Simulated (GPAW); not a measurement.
# Where the electrons go in SrGa₂

SrGa₂ (space group P6/mmm, No. 191), with a = 4.382 Å and c = 4.791 Å. Plotted is the PBE density from GPAW (a 450 eV cutoff and 6 × 6 × 5 k-points) minus the superposed densities of free spherical atoms, in a plane that holds the shortest Ga–Ga distance. The geometry is the one relaxed with PBE. Red marks more electrons than in the free atoms, blue fewer; grey discs hide the 0.65 Å about each nucleus in or near the plane.

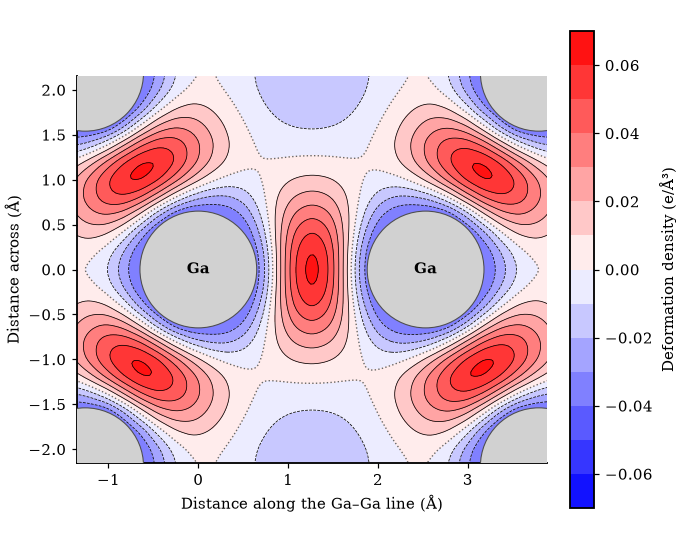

The two atoms are 2.53 Å apart, and the deformation density between them is highest about halfway, at 0.068 e/Å³. Summed over the region nearest to each atom, the charges are Ga −0.12 e and Sr +0.24 e (positive: electrons lost). In the whole cell, more than half an ångström from the nuclei, the deformation density runs from −0.051 to 0.068 e/Å³. The structure is taken as given: this run doesn't tell whether it is the form that the compound takes at room conditions.

Values given without a source come from calculations.

Cost of the run (GPAW, SCF and density, PBE, SrGa2, 3 atoms, k-mesh 6×6×5, cutoff 450 eV): 18 s of wall time on 1 thread of Intel Xeon at 2.80GHz (Skylake/Cascade Lake), shared host.
